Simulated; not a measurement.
# Phonon sideband

A model of a colour centre with displaced harmonic modes; the modes are chosen for illustration and stand for no material. The left panel shows six vibrations and how strongly an electronic transition excites each, the right one the spectrum that follows at 0 K. The transition without any vibration lies at 5.074 eV (dashed).

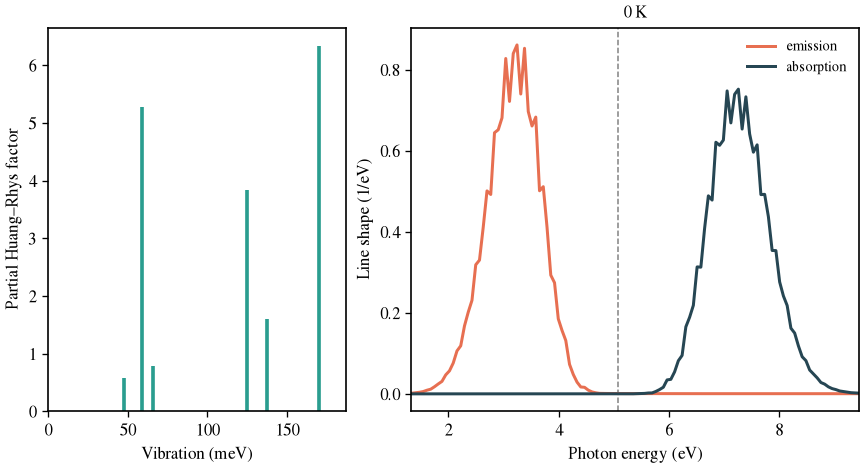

The Huang–Rhys factors add up to 18.42, the mean number of quanta that the transition leaves behind at low temperature. The mode at 170.2 meV carries the largest part of the relaxation energy, which is 2.17 eV in all. At absolute zero the zero-phonon line has a share exp(−18.42) = 1.0 × 10⁻⁸ of the line shape, before the factor of the photon energy that emission and absorption add, so the spectrum is all sideband. Emission peaks at 3.246 eV and absorption at 7.258 eV, on either side of the zero-phonon line.

Unless a measurement is named, the values are calculated.

Measured cost: 14 s on 1 thread of Arm Neoverse N1, shared host (sum-sidebands (post-processing)).
